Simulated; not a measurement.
CH₃Cl₂NOW (SMILES C[N]=[W](=[O])([Cl])[Cl])

```xyz
9

C     0.8401   -1.3676   -0.0634
N     0.4010   -0.0237    0.0260
W    -0.7890    1.2391    0.0553
O    -2.3050    0.4962   -0.1158
Cl   -0.3931    2.5857   -1.7333
Cl   -0.6607    2.2455    2.0899
H    -0.0020   -2.0573   -0.1844
H     1.3924   -1.6377    0.8419
H     1.5163   -1.4803   -0.9163
```

Geometry: PBE0-D4/def2-TZVP; core potentials replace the inner electrons of W.

Theory: RKS PBE0-D4/def2-TZVPP.

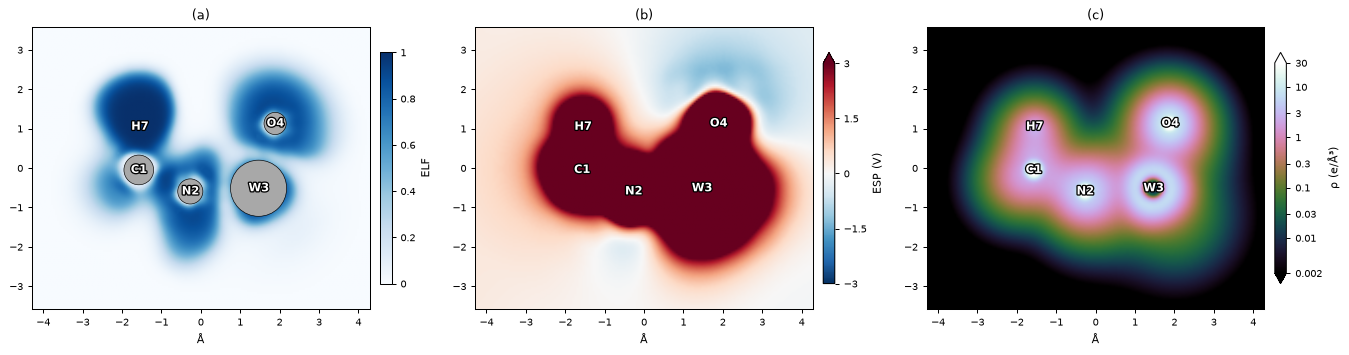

Figure 1. (a) ELF; (b) molecular electrostatic potential; (c) electron density on the plane of atoms N2, C1 and H7. Grey discs cover the atomic cores in the ELF map.

What does the map show?

Answer. The section cuts through C, N, W, O and H sites.
C–N (1.42 Å): the density is about 2 e/Å³ at the midpoint; the ELF peaks at about 0.90 between the atoms, as expected for a shared electron pair.
W–O (1.70 Å): the density is about 1.9 e/Å³ at the midpoint; the ELF peaks at about 0.80 in the valence shell of O, 0.5 Å from its nucleus, and drops to about 0.40 between the two atoms.
W–N (1.74 Å): ρ is about 1.7 e/Å³ halfway; the ELF peaks at about 0.75 in the valence shell of N, 0.5 Å from its nucleus, and drops to about 0.35 between the two atoms.
C–H (1.10 Å): ρ is about 2 e/Å³ halfway; the ELF climbs to about 1 towards the hydrogen, as it does in any bond to H; a covalent bond by its length.
In this plane, outside the dense part of the molecule, the potential is most negative (−1.3 V) near O4.

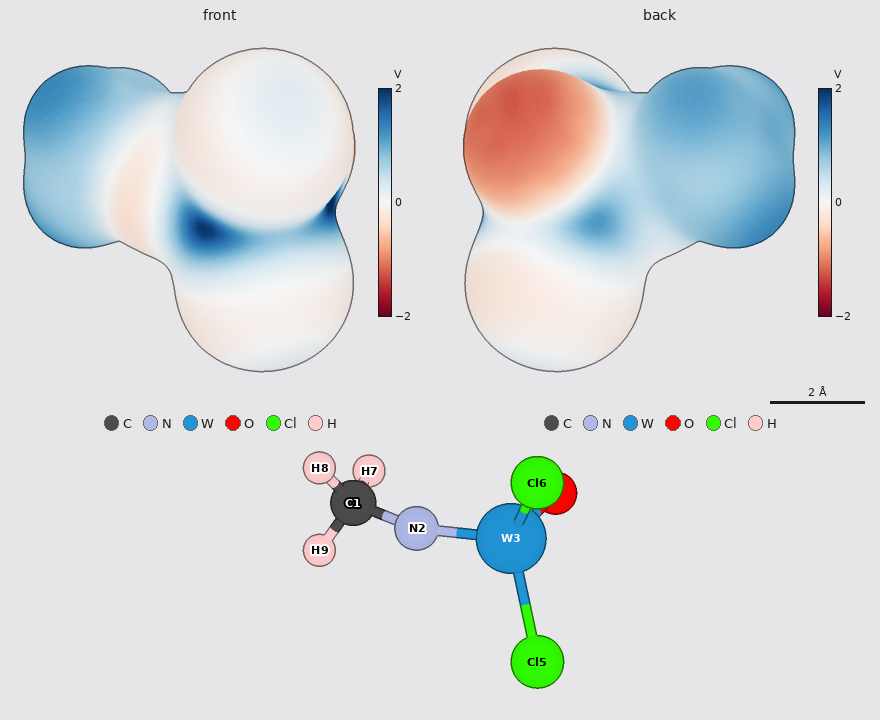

Figure 2. The molecular electrostatic potential painted on the density surface at 0.002 e/bohr³, seen from the front and from behind; the colour scale runs from red (negative) to blue (positive). The bare structure is drawn below in the same view.

Where is the surface potential most negative and most positive?

Answer. The most negative region (about −1.2 V) lies over O4, the most positive (about +1.9 V) over W3. O4 is a likely acceptor of a hydrogen bond.

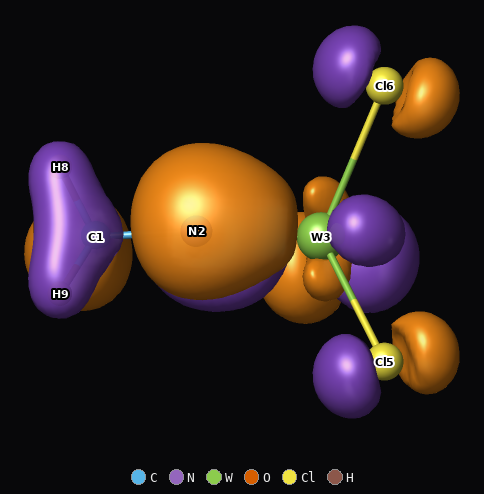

Figure 3. The HOMO at ±0.1 Å⁻³ᐟ² (orange and purple are the two phases), seen at a tilt.

What is the character of this orbital?

Answer. Its weight (Hirshfeld) is mainly on N2 (about 45 %), O4 (about 15 %), W3 (about 15 %) and C1 (about 10 %). Its energy is −8.11 eV.

Time and hardware: the PBE0-D4/def2-TZVPP single point behind this (9 atoms in its input) took 5 s (wall time) on 4 threads of Arm Neoverse V2. Launch command: `dft run in.yaml --threads 4 --pin off --events-out ev --progress --plain --max-ram 11315MiB`. The host was shared, and the program was a development build.
